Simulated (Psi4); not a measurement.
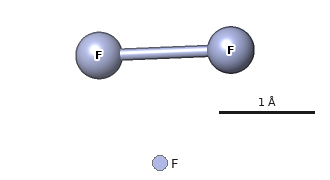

Fig. 1: The structure as given in the input (ball-and-stick view, seen at a tilt).

## Frequency calculation of F2 (part 1 of 4)

The run: frequency calculation of F2, SMILES FF. Method and program: PBE/cc-pVDZ, RKS (Psi4 1.11).

The geometry was optimised with PBE/cc-pVDZ.

### Input (calc.in)
```
memory 1.6 GB

molecule {
  0 1
  F     -0.605591     0.220290    -0.305959
  F      0.605591    -0.220290     0.305959
  symmetry c1
}

set {
  reference                  rks
  puream                     true
  scf_type                   pk
  dft_radial_points          99
  dft_spherical_points       590
  rotational_symmetry_number 2
}

result = frequency('pbe/cc-pVDZ')
print_variables()
```

Command:
```bash
psi4 -i calc.in -o calc.out -n 1
```

### Output
```
Psi4 1.11 release

         ----------------------------------------------------------
                                   FINDIF
         ----------------------------------------------------------

  Using finite-differences of gradients to determine vibrational frequencies and
  normal modes. Resulting frequencies are only valid at stationary points.
    Generating geometries for use with 3-point formula.
    Displacement size will be 5.00e-03.
    Number of atoms is 2.
    Number of irreps is 1.
    Number of SALCs is 3.
    Translations projected? 1. Rotations projected? 0.
    Index of SALCs per irrep:
      1 :  0  1  2
    Number of SALCs per irrep:
      Irrep 1: 3
    Number of geometries (including reference) is 7.
    Number of displacements per irrep:
      Irrep 1: 6
 7 displacements needed ...

  //>>>>>>>>>>>>>>>>>>>>>>>>>>>>>>>>>>>//
  //    FiniteDifference Computations  //
  //<<<<<<<<<<<<<<<<<<<<<<<<<<<<<<<<<<<//

    -----------------------------------------------------------------------
                               Psi4 1.11 release

    h
    h
    h

    -----------------------------------------------------------------------

    Memory:     1.5 GiB
    Threads:    1
                ecpint, einsums, f̶o̶r̶t̶e̶, gauxc, gcp, g̶d̶m̶a̶, geometric, g̶p̶u̶_̶d̶f̶c̶c̶,
                i̶n̶t̶e̶g̶r̶a̶t̶o̶r̶x̶x̶, i̶p̶i̶, libefp, m̶d̶i̶, m̶p̶2̶d̶, m̶r̶c̶c̶, ooo,
                o̶p̶e̶n̶f̶e̶r̶m̶i̶o̶n̶p̶s̶i̶4̶, pcmsolver, p̶s̶i̶4̶f̶o̶c̶k̶c̶i̶, p̶s̶i̶x̶a̶s̶,
                p̶y̶e̶i̶n̶s̶u̶m̶s̶, r̶e̶s̶p̶, s̶i̶m̶i̶n̶t̶, s̶n̶s̶m̶p̶2̶,
                v̶2̶r̶d̶m̶_̶c̶a̶s̶s̶c̶f̶

gradient() will perform analytic gradient computation.

   => Loading Basis Set <=

    Name: CC-PVDZ
    Role: ORBITAL
    Keyword: BASIS

         ---------------------------------------------------------
                                   SCF
                              RKS Reference
                        1 Threads,   1525 MiB Core
         ---------------------------------------------------------

  ==> Geometry <==

    Molecular point group: c1
    Full point group: D_inf_h

    Geometry (in Bohr), charge = 0, multiplicity = 1:

       Center              X                  Y                   Z               Mass
    ------------   -----------------  -----------------  -----------------  -----------------
         F           -1.348050477069    -0.000000000000    -0.000000000000    18.998403162730
         F            1.348050477069     0.000000000000     0.000000000000    18.998403162730

  Running in c1 symmetry.

  Rotational constants: A = ************  B =      0.87184  C =      0.87184 [cm^-1]
  Rotational constants: A = ************  B =  26136.98747  C =  26136.98747 [MHz]
  Nuclear repulsion =   30.043385384248726

  Charge       = 0
  Multiplicity = 1
  Electrons    = 18
  Nalpha       = 9
  Nbeta        = 9

  ==> Algorithm <==

  SCF Algorithm Type is PK.
  DIIS enabled.
  MOM disabled.
  Fractional occupation disabled.
  Guess Type is SAD.
  Energy threshold   = 1.00e-08
  Density threshold  = 1.00e-08
  Integral threshold = 1.00e-12

  ==> Primary Basis <==

  Basis Set: CC-PVDZ
    Blend: CC-PVDZ
    Number of shells: 12
    Number of basis functions: 28
    Number of Cartesian functions: 30
    Spherical Harmonics?: true
    Max angular momentum: 2

  ==> DFT Potential <==

   => LibXC <=

    Version 7.1.2

   => Composite Functional: PBE <=

    PBE GGA Exchange-Correlation Functional

    Deriv               =              1
    GGA                 =           TRUE
    Meta                =          FALSE

    Exchange Hybrid     =          FALSE
    MP2 Hybrid          =          FALSE

   => Exchange Functionals <=

    1.0000     XC_GGA_X_PBE

   => Correlation Functionals <=

    1.0000     XC_GGA_C_PBE

   => LibXC Density Thresholds  <==

    XC_GGA_C_PBE:  1.00E-12
    XC_GGA_X_PBE:  1.00E-15

   => Molecular Quadrature <=

    Radial Scheme          =       TREUTLER
    Pruning Scheme         =           NONE
    Nuclear Scheme         =       TREUTLER

    Blocking Scheme        =         OCTREE
    BS radius alpha        =              1
    Pruning alpha          =              1
    Radial Points          =             99
    Spherical Points       =            590
    Total Points           =         108842
    Total Blocks           =            888
    Max Points             =            256
    Max Functions          =             28
    Weights Tolerance      =       1.00E-15

  ==> Integral Setup <==

  Using in-core PK algorithm.
   Calculation information:
      Number of atoms:                   2
      Number of AO shells:              12
      Number of primitives:             44
      Number of atomic orbitals:        30
      Number of basis functions:        28

      Integral cutoff                 1.00e-12
      Number of threads:                 1

  Performing in-core PK
  Using 165242 doubles for integral storage.
  We computed 3081 shell quartets total.
  Whereas there are 3081 unique shell quartets.

  ==> DiskJK: Disk-Based J/K Matrices <==

    J tasked:                  Yes
    K tasked:                   No
    wK tasked:                  No
    Memory [MiB]:             1057
    Schwarz Cutoff:          1E-12

  Cached 100.0% of DFT collocation blocks in 0.085 [GiB].

  Minimum eigenvalue in the overlap matrix is 6.3283834719E-02.
  Reciprocal condition number of the overlap matrix is 2.6228648897E-02.
    Using symmetric orthogonalization.

  ==> Pre-Iterations <==

  SCF Guess: Superposition of Atomic Densities via on-the-fly atomic UHF (no occupation information).

   -------------------------
    Irrep   Nso     Nmo
   -------------------------
     A         28      28
   -------------------------
    Total      28      28
   -------------------------

  ==> Iterations <==

                        Total Energy        Delta E     RMS |[F,P]|

   @RKS iter SAD:  -199.09506955122714   -1.99095e+02   0.00000e+00
   @RKS iter   1:  -199.32685086020621   -2.31781e-01   6.65221e-03 ADIIS/DIIS
   @RKS iter   2:  -199.33229648009416   -5.44562e-03   3.91496e-03 ADIIS/DIIS
   @RKS iter   3:  -199.33570038476682   -3.40390e-03   5.91322e-04 ADIIS/DIIS
   @RKS iter   4:  -199.33577343174750   -7.30470e-05   1.99985e-04 ADIIS/DIIS
   @RKS iter   5:  -199.33578281404607   -9.38230e-06   6.06333e-07 DIIS
   @RKS iter   6:  -199.33578281412818   -8.21103e-11   3.90431e-09 DIIS
  Energy and wave function converged.

  ==> Post-Iterations <==

   Electrons on quadrature grid:
      Ntotal   =   17.9999999861 ; deviation = -1.388e-08

    Orbital Energies [Eh]
    ---------------------

    Doubly Occupied:

       1A    -24.360357     2A    -24.360312     3A     -1.222646
       4A     -0.997406     5A     -0.539743     6A     -0.441542
       7A     -0.441542     8A     -0.321415     9A     -0.321415

    Virtual:

      10A     -0.197339    11A      0.970541    12A      0.970541
      13A      0.995150    14A      1.155629    15A      1.155629
      16A      1.199289    17A      1.410554    18A      1.927810
      19A      2.997490    20A      3.196990    21A      3.196990
      22A      3.391941    23A      3.391941    24A      3.435913
      25A      3.435913    26A      3.612458    27A      3.612458
      28A      4.395865

    Final Occupation by Irrep:
              A
    DOCC [     9 ]
    NA   [     9 ]
    NB   [     9 ]

  @RKS Final Energy:  -199.33578281412818

   => Energetics <=

    Nuclear Repulsion Energy =             30.0433853842487260
    One-Electron Energy =                -338.0542207518223563
    Two-Electron Energy =                 129.2734335126047540
    DFT Exchange-Correlation Energy =     -20.5983809591592966
    Empirical Dispersion Energy =           0.0000000000000000
    VV10 Nonlocal Energy =                  0.0000000000000000
    Total Energy =                       -199.3357828141281800

Computation Completed

Properties will be evaluated at   0.000000,   0.000000,   0.000000 [a0]

Properties computed using the SCF density matrix

 Multipole Moments:

 ------------------------------------------------------------------------------------
     Multipole            Electronic (a.u.)      Nuclear  (a.u.)        Total (a.u.)
 ------------------------------------------------------------------------------------

 L = 1.  Multiply by 2.5417464519 to convert [e a0] to [Debye]
 Dipole X            :          0.0000000            0.0000000            0.0000000
 Dipole Y            :         -0.0000000            0.0000000           -0.0000000
 Dipole Z            :          0.0000000            0.0000000            0.0000000
 Magnitude           :                                                    0.0000000

 ------------------------------------------------------------------------------------

	total time  =          2 seconds =       0.03 minutes

         ------------------------------------------------------------
                                   SCF GRAD
         ------------------------------------------------------------

  ==> Geometry <==

    Molecular point group: c1
    Full point group: D_inf_h

    Geometry (in Bohr), charge = 0, multiplicity = 1:

       Center              X                  Y                   Z               Mass
    ------------   -----------------  -----------------  -----------------  -----------------
         F           -1.348050477069    -0.000000000000    -0.000000000000    18.998403162730
         F            1.348050477069     0.000000000000     0.000000000000    18.998403162730

  Nuclear repulsion =   30.043385384248726

  ==> Basis Set <==

  Basis Set: CC-PVDZ
    Blend: CC-PVDZ
    Number of shells: 12
    Number of basis functions: 28
    Number of Cartesian functions: 30
    Spherical Harmonics?: true
    Max angular momentum: 2

  ==> DirectJKGrad: Integral-Direct SCF Gradients <==

    Gradient:                    1
    J tasked:                  Yes
    K tasked:                   No
    wK tasked:                  No
    Integrals threads:           1
    Schwarz Cutoff:          1E-12

   => Molecular Quadrature <=

    Radial Scheme          =       TREUTLER
    Pruning Scheme         =           NONE
    Nuclear Scheme         =       TREUTLER

    Blocking Scheme        =         OCTREE
    BS radius alpha        =              1
    Pruning alpha          =              1
    Radial Points          =             99
    Spherical Points       =            590
    Total Points           =         108842
    Total Blocks           =            888
    Max Points             =            256
    Max Functions          =             28
    Weights Tolerance      =       1.00E-15

  -Total Gradient:
     Atom            X                  Y                   Z
    ------   -----------------  -----------------  -----------------
       1        0.000002709390     0.000000000000    -0.000000000000
       2       -0.000002709390    -0.000000000000     0.000000000000

	total time  =          1 seconds =       0.02 minutes

    Psi4 run time: 0:00:02.76

    -----------------------------------------------------------------------
                               Psi4 1.11 release

    h
    h
    h

    -----------------------------------------------------------------------

    Memory:     1.5 GiB
    Threads:    1
                ecpint, einsums, f̶o̶r̶t̶e̶, gauxc, gcp, g̶d̶m̶a̶, geometric, g̶p̶u̶_̶d̶f̶c̶c̶,
                i̶n̶t̶e̶g̶r̶a̶t̶o̶r̶x̶x̶, i̶p̶i̶, libefp, m̶d̶i̶, m̶p̶2̶d̶, m̶r̶c̶c̶, ooo,
                o̶p̶e̶n̶f̶e̶r̶m̶i̶o̶n̶p̶s̶i̶4̶, pcmsolver, p̶s̶i̶4̶f̶o̶c̶k̶c̶i̶, p̶s̶i̶x̶a̶s̶,
                p̶y̶e̶i̶n̶s̶u̶m̶s̶, r̶e̶s̶p̶, s̶i̶m̶i̶n̶t̶, s̶n̶s̶m̶p̶2̶,
                v̶2̶r̶d̶m̶_̶c̶a̶s̶s̶c̶f̶

gradient() will perform analytic gradient computation.

  ==> Geometry <==

    Molecular point group: c1
    Full point group: D_inf_h

    Geometry (in Bohr), charge = 0, multiplicity = 1:

       Center              X                  Y                   Z               Mass
    ------------   -----------------  -----------------  -----------------  -----------------
         F           -1.348861618261    -0.000000000000    -0.000000000000    18.998403162730
         F            1.348861618261     0.000000000000     0.000000000000    18.998403162730

  Running in c1 symmetry.

  Rotational constants: A = ************  B =      0.87079  C =      0.87079 [cm^-1]
  Rotational constants: A = ************  B =  26105.56184  C =  26105.56184 [MHz]
  Nuclear repulsion =   30.025318721881316

  Charge       = 0
  Multiplicity = 1
  Electrons    = 18
  Nalpha       = 9
  Nbeta        = 9

  ==> DiskJK: Disk-Based J/K Matrices <==

    J tasked:                  Yes
    K tasked:                   No
    wK tasked:                  No
    Memory [MiB]:             1057
    Schwarz Cutoff:          1E-12

  Cached 100.0% of DFT collocation blocks in 0.085 [GiB].

  Minimum eigenvalue in the overlap matrix is 6.3417309634E-02.
  Reciprocal condition number of the overlap matrix is 2.6294152979E-02.
    Using symmetric orthogonalization.

  ==> Iterations <==

                        Total Energy        Delta E     RMS |[F,P]|

   @RKS iter SAD:  -199.09424897454755   -1.99094e+02   0.00000e+00
   @RKS iter   1:  -199.32687192335044   -2.32623e-01   6.64373e-03 ADIIS/DIIS
   @RKS iter   2:  -199.33230194822178   -5.43002e-03   3.91128e-03 ADIIS/DIIS
   @RKS iter   3:  -199.33569997027575   -3.39802e-03   5.91248e-04 ADIIS/DIIS
   @RKS iter   4:  -199.33577300777230   -7.30375e-05   1.99900e-04 ADIIS/DIIS
   @RKS iter   5:  -199.33578238297611   -9.37520e-06   6.05077e-07 DIIS
   @RKS iter   6:  -199.33578238305790   -8.17977e-11   3.91349e-09 DIIS
  Energy and wave function converged.

  ==> Post-Iterations <==

   Electrons on quadrature grid:
      Ntotal   =   17.9999999866 ; deviation = -1.337e-08

    Final Occupation by Irrep:
              A
    DOCC [     9 ]
    NA   [     9 ]
    NB   [     9 ]

  @RKS Final Energy:  -199.33578238305790

   => Energetics <=

    Nuclear Repulsion Energy =             30.0253187218813160
    One-Electron Energy =                -338.0189689887657210
    Two-Electron Energy =                 129.2558373784718526
    DFT Exchange-Correlation Energy =     -20.5979694946453549
    Empirical Dispersion Energy =           0.0000000000000000
    VV10 Nonlocal Energy =                  0.0000000000000000
    Total Energy =                       -199.3357823830579036

Computation Completed

Properties will be evaluated at   0.000000,   0.000000,   0.000000 [a0]

Properties computed using the SCF density matrix

 Multipole Moments:

 ------------------------------------------------------------------------------------
     Multipole            Electronic (a.u.)      Nuclear  (a.u.)        Total (a.u.)
 ------------------------------------------------------------------------------------

 L = 1.  Multiply by 2.5417464519 to convert [e a0] to [Debye]
 Dipole X            :          0.0000000            0.0000000            0.0000000
 Dipole Y            :          0.0000000            0.0000000            0.0000000
 Dipole Z            :         -0.0000000            0.0000000           -0.0000000
 Magnitude           :                                                    0.0000000

 ------------------------------------------------------------------------------------

	total time  =          2 seconds =       0.03 minutes

         ------------------------------------------------------------
                                   SCF GRAD
         ------------------------------------------------------------

  ==> Geometry <==

    Molecular point group: c1
    Full point group: D_inf_h

    Geometry (in Bohr), charge = 0, multiplicity = 1:

       Center              X                  Y                   Z               Mass
    ------------   -----------------  -----------------  -----------------  -----------------
         F           -1.348861618261    -0.000000000000    -0.000000000000    18.998403162730
         F            1.348861618261     0.000000000000     0.000000000000    18.998403162730

  Nuclear repulsion =   30.025318721881316

   => Molecular Quadrature <=

    Radial Scheme          =       TREUTLER
    Pruning Scheme         =           NONE
    Nuclear Scheme         =       TREUTLER

    Blocking Scheme        =         OCTREE
    BS radius alpha        =              1
    Pruning alpha          =              1
    Radial Points          =             99
    Spherical Points       =            590
    Total Points           =         108842
    Total Blocks           =            888
    Max Points             =            256
    Max Functions          =             28
    Weights Tolerance      =       1.00E-15
```

The Psi4 run behind this (2 atoms in its input) took 20 s of wall time on one thread of Intel Xeon Platinum 8259CL (Skylake/Cascade Lake). The host was shared with other jobs.
